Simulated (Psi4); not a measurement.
## BH3: excited-state calculation

The run: excited-state calculation of BH3. Method and program: TDA (wB97X)/cc-pVTZ, RKS (Psi4 1.11).

The geometry comes from this level: GFN2-xTB.

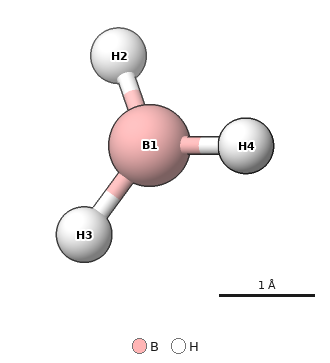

Fig. 1: The structure (ball-and-stick view, seen at a tilt; atoms are numbered from 1 in the order of the input).

Input file (job.inp):
```python
memory 1600 MB

molecule {
  0 1
  B      0.000060     0.000030    -0.001400
  H      1.163870    -0.030320     0.015280
  H     -0.555340     1.023410    -0.018650
  H     -0.608600    -0.993120     0.004770
  symmetry c1
}

set basis cc-pVTZ
set puream true
set scf_type pk
set dft_radial_points 99
set dft_spherical_points 590
set save_jk true

from psi4.driver.procrouting.response.scf_response import tdscf_excitations
e_tot, wfn = energy("wb97x", return_wfn=True)
states = tdscf_excitations(wfn, states=3, tda=True)
```

Run on 1 thread of Intel Xeon (Granite Rapids), 64 GiB of memory available, shared host.

Launched with:
```bash
psi4 job.inp job.out -n 1
```

Output:
```
Psi4 1.11 release

   => Loading Basis Set <=

    Name: CC-PVTZ
    Role: ORBITAL
    Keyword: BASIS

         ---------------------------------------------------------
                                   SCF
                              RKS Reference
                        1 Threads,   1525 MiB Core
         ---------------------------------------------------------

  ==> Geometry <==

    Molecular point group: c1
    Full point group: C1

    Geometry (in Angstrom), charge = 0, multiplicity = 1:

       Center              X                  Y                   Z               Mass
    ------------   -----------------  -----------------  -----------------  -----------------
         B            0.000017954835     0.000008618321    -0.000402188305    11.009305360000
         H            1.163827954835    -0.030341381679     0.016277811695     1.007825032230
         H           -0.555382045165     1.023388618321    -0.017652188305     1.007825032230
         H           -0.608642045165    -0.993141381679     0.005767811695     1.007825032230

  Running in c1 symmetry.

  Rotational constants: A =      8.22544  B =      8.21934  C =      4.11121 [cm^-1]
  Rotational constants: A = 246592.53440  B = 246409.58481  C = 123251.00985 [MHz]
  Nuclear repulsion =    7.603081907704702

  Charge       = 0
  Multiplicity = 1
  Electrons    = 8
  Nalpha       = 4
  Nbeta        = 4

  ==> Algorithm <==

  SCF Algorithm Type is PK.
  DIIS enabled.
  MOM disabled.
  Fractional occupation disabled.
  Guess Type is SAD.
  Energy threshold   = 1.00e-06
  Density threshold  = 1.00e-06
  Integral threshold = 1.00e-12

  ==> Primary Basis <==

  Basis Set: CC-PVTZ
    Blend: CC-PVTZ
    Number of shells: 28
    Number of basis functions: 72
    Number of Cartesian functions: 80
    Spherical Harmonics?: true
    Max angular momentum: 3

  ==> DFT Potential <==

   => LibXC <=

    Version 7.1.2

   => Composite Functional: WB97X <=

    wB97X Hyb-GGA Exchange-Correlation Functional

    Deriv               =              1
    GGA                 =           TRUE
    Meta                =          FALSE

    Exchange Hybrid     =           TRUE
    MP2 Hybrid          =          FALSE

   => Exchange-Correlation Functionals <=

    1.0000   wB97X range-separated functional

   => Exact (HF) Exchange <=

    0.8423            HF,LR [omega = 0.3000]
    0.1577               HF

   => LibXC Density Thresholds  <==

    XC_HYB_GGA_XC_WB97X:  1.00E-14

   => Molecular Quadrature <=

    Radial Scheme          =       TREUTLER
    Pruning Scheme         =           NONE
    Nuclear Scheme         =       TREUTLER

    Blocking Scheme        =         OCTREE
    BS radius alpha        =              1
    Pruning alpha          =              1
    Radial Points          =             99
    Spherical Points       =            590
    Total Points           =         225587
    Total Blocks           =           1657
    Max Points             =            256
    Max Functions          =             72
    Weights Tolerance      =       1.00E-15

  ==> Integral Setup <==

  Using in-core PK algorithm.
   Calculation information:
      Number of atoms:                   4
      Number of AO shells:              28
      Number of primitives:             50
      Number of atomic orbitals:        80
      Number of basis functions:        72

      Integral cutoff                 1.00e-12
      Number of threads:                 1

  Performing in-core PK
  Using 10363518 doubles for integral storage.
  We computed 82621 shell quartets total.
  Whereas there are 82621 unique shell quartets.

  Computing range-separated integrals for PK
  We computed 82621 wK shell quartets total.
  Whereas there are 82621 wK unique shell quartets.

  ==> DiskJK: Disk-Based J/K Matrices <==

    J tasked:                  Yes
    K tasked:                  Yes
    wK tasked:                 Yes
    Omega:               3.000E-01
    Memory [MiB]:              678
    Schwarz Cutoff:          1E-12

  Cached 100.0% of DFT collocation blocks in 0.455 [GiB].

  Minimum eigenvalue in the overlap matrix is 2.0078242379E-03.
  Reciprocal condition number of the overlap matrix is 3.6037317350E-04.
    Using symmetric orthogonalization.

  ==> Pre-Iterations <==

  SCF Guess: Superposition of Atomic Densities via on-the-fly atomic UHF (no occupation information).

   -------------------------
    Irrep   Nso     Nmo
   -------------------------
     A         72      72
   -------------------------
    Total      72      72
   -------------------------

  ==> Iterations <==

                        Total Energy        Delta E     RMS |[F,P]|

   @RKS iter SAD:   -25.93939041087750   -2.59394e+01   0.00000e+00
   @RKS iter   1:   -26.59244738753747   -6.53057e-01   1.98264e-03 DIIS/ADIIS
   @RKS iter   2:   -26.60338404458058   -1.09367e-02   6.03956e-04 DIIS/ADIIS
   @RKS iter   3:   -26.60439510851758   -1.01106e-03   6.33438e-05 DIIS
   @RKS iter   4:   -26.60442240933849   -2.73008e-05   1.18378e-05 DIIS
   @RKS iter   5:   -26.60442374105677   -1.33172e-06   1.32045e-06 DIIS
   @RKS iter   6:   -26.60442375517947   -1.41227e-08   1.39832e-07 DIIS
  Energy and wave function converged.

  ==> Post-Iterations <==

   Electrons on quadrature grid:
      Ntotal   =    7.9999999950 ; deviation = -4.952e-09

    Orbital Energies [Eh]
    ---------------------

    Doubly Occupied:

       1A     -6.847742     2A     -0.640384     3A     -0.463188
       4A     -0.463156

    Virtual:

       5A      0.017337     6A      0.197651     7A      0.200242
       8A      0.200261     9A      0.257328    10A      0.257355
      11A      0.303531    12A      0.309199    13A      0.468787
      14A      0.468797    15A      0.514058    16A      0.514085
      17A      0.542041    18A      0.710867    19A      0.791897
      20A      0.792030    21A      0.866788    22A      1.032975
      23A      1.060791    24A      1.060804    25A      1.128883
      26A      1.129088    27A      1.373141    28A      1.373353
      29A      1.411185    30A      1.558222    31A      1.569041
      32A      1.569187    33A      1.774761    34A      1.859160
      35A      1.859165    36A      1.997730    37A      1.997796
      38A      2.055621    39A      2.128962    40A      2.138502
      41A      2.138726    42A      2.265711    43A      2.635823
      44A      2.636002    45A      2.847942    46A      2.848131
      47A      3.125263    48A      3.303371    49A      3.628726
      50A      3.628873    51A      3.720193    52A      3.720561
      53A      3.873109    54A      3.900514    55A      3.946100
      56A      4.052687    57A      4.053023    58A      4.082687
      59A      4.082719    60A      4.287410    61A      4.411249
      62A      4.411294    63A      4.505100    64A      4.618012
      65A      4.618518    66A      4.803814    67A      4.804324
      68A      4.993254    69A      4.993620    70A      5.217289
      71A      5.597934    72A      9.656511

    Final Occupation by Irrep:
              A
    DOCC [     4 ]
    NA   [     4 ]
    NB   [     4 ]

  @RKS Final Energy:   -26.60442375517947

   => Energetics <=

    Nuclear Repulsion Energy =              7.6030819077047020
    One-Electron Energy =                 -49.4191839456498272
    Two-Electron Energy =                  18.5510807529026032
    DFT Exchange-Correlation Energy =      -3.3394024701369407
    Empirical Dispersion Energy =           0.0000000000000000
    VV10 Nonlocal Energy =                  0.0000000000000000
    Total Energy =                        -26.6044237551794680

Computation Completed

Properties will be evaluated at   0.000000,   0.000000,   0.000000 [a0]

Properties computed using the SCF density matrix

 Multipole Moments:

 ------------------------------------------------------------------------------------
     Multipole            Electronic (a.u.)      Nuclear  (a.u.)        Total (a.u.)
 ------------------------------------------------------------------------------------

 L = 1.  Multiply by 2.5417464519 to convert [e a0] to [Debye]
 Dipole X            :          0.0003758           -0.0002010            0.0001748
 Dipole Y            :          0.0002043           -0.0000965            0.0001078
 Dipole Z            :         -0.0061624            0.0045023           -0.0016601
 Magnitude           :                                                    0.0016728

 ------------------------------------------------------------------------------------

	total time  =          4 seconds =       0.07 minutes

******************************************************************************************
**********                               WARNING                                **********
**********       The names of excited state variables changed between 1.5       **********
**********     and 1.6. For a quick solution, remove the symmetry specifier     **********
**********   from the variable name. For full details, see 'Notes on Psivars'   **********
**********                        in the documentation.                         **********
******************************************************************************************

         ---------------------------------------------------------
                         TDSCF excitation energies
         ---------------------------------------------------------

  ==> Options <==

     Residual threshold  : 1.0000e-04
     Initial guess       : denominators
     Reference           : RHF
     Solver type         : TDA (Davidson)

  ==> Requested Excitations <==

      3 singlet states with A symmetry

  ==> Seeking the lowest 3 singlet states with A symmetry

                         Generalized Davidson Solver

  ==> Options <==

    Max number of iterations        = 60
    Eigenvector tolerance           = 1.0000e-04
    Max number of expansion vectors = 600

  => Iterations <=
                           Max[D[value]]     Max[|R|]   # vectors
  DavidsonSolver iter   1:   4.43752e-01  4.88223e-02     12
  DavidsonSolver iter   2:   5.20819e-03  1.21514e-02     15
  DavidsonSolver iter   3:   1.01682e-04  1.25784e-03     18
  DavidsonSolver iter   4:   1.25474e-06  1.93778e-04     21
  DavidsonSolver iter   5:   9.19318e-08  2.19329e-04     24
  DavidsonSolver iter   6:   6.86129e-08  7.06713e-05     25      Converged

******************************************************************************************
**********                               WARNING                                **********
**********  Length-gauge rotatory strengths are **NOT** gauge-origin invariant  **********
******************************************************************************************

                                    Excitation Energy         Total Energy        Oscillator Strength             Rotatory Strength
     #   Sym: GS->ES (Trans)        au              eV              au          au (length)    au (velocity)    au (length)    au (velocity)
    ---- -------------------- --------------- --------------- --------------- --------------- --------------- --------------- ---------------
     1        A->A (1 A)       0.22516         6.12689        -26.37926        0.0000          0.0000          0.0000          0.0000
     2        A->A (1 A)       0.22518         6.12745        -26.37924        0.0000          0.0000          0.0000          0.0000
     3        A->A (1 A)       0.44097         11.99935       -26.16346        0.0000          0.0000         -0.0000         -0.0000

Contributing excitations
Only contributions with abs(coeff) > 1.00e-01 will be printed:

Excited State    1 (1 A):   0.22516 au   202.36 nm f = 0.0000
  Sums of squares: Xssq =  1.000000e+00
      4a  ->   5a     0.991740 (98.355%)
      4a  ->  12a     0.121211 ( 1.469%)

Excited State    2 (1 A):   0.22518 au   202.34 nm f = 0.0000
  Sums of squares: Xssq =  1.000000e+00
      3a  ->   5a    -0.991739 (98.355%)
      3a  ->  12a    -0.121221 ( 1.469%)

Excited State    3 (1 A):   0.44097 au   103.33 nm f = 0.0000
  Sums of squares: Xssq =  1.000000e+00
      3a  ->   8a     0.697191 (48.608%)
      4a  ->   7a     0.696871 (48.563%)

******************************************************************************************
**********                               WARNING                                **********
**********       The names of excited state variables changed between 1.5       **********
**********     and 1.6. For a quick solution, remove the symmetry specifier     **********
**********   from the variable name. For full details, see 'Notes on Psivars'   **********
**********                        in the documentation.                         **********
******************************************************************************************

    Psi4 run time: 0:00:11.37
```

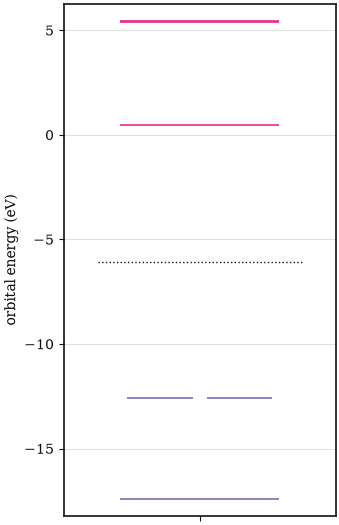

Fig. 2: Orbital energies near the frontier; the dotted line parts filled from empty levels, and levels within 0.02 eV of each other stand side by side. Highest filled −12.60 eV, lowest empty 0.47 eV, 13.07 eV apart.

Results in brief:

| quantity | value |
| --- | --- |
| outcome | converged |
| total energy | −26.604424 hartree |
| basis functions | 72 |
| HOMO | −12.60 eV |
| LUMO | 0.47 eV |
| dipole moment | 0.00 D |
| lowest excitation | 6.13 eV |
| wall time | 12 s |
| peak memory | 0.79 GiB |
